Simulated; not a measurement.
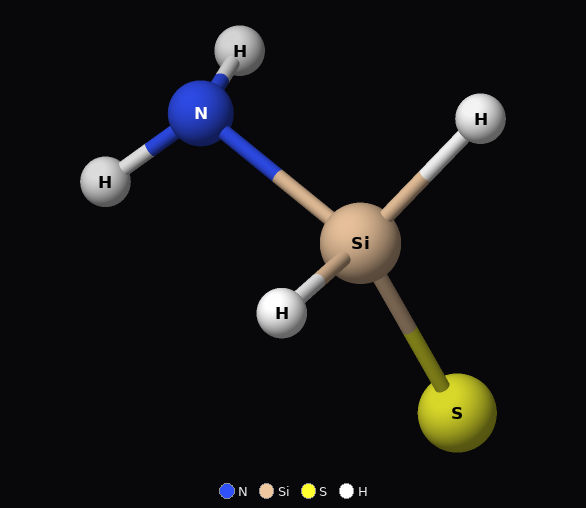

Figure made from data computed with an electronic-structure code.

Every bond is drawn as one stick, whatever its order.

State: charge −1, singlet.

Which formula does it have?

H₄NSSi⁻, 7 atoms: 4 hydrogen, 1 nitrogen, 1 sulfur and 1 silicon.

How many atoms are distinct by symmetry?

5: 1 N, 1 Si, 1 S, 2 H, 2 H.

Timing: the run behind this (7 atoms in its input) needed 16 s (wall time) on 2 threads of Arm Neoverse V1. The host was shared, so the time is rough. The program was a development build.
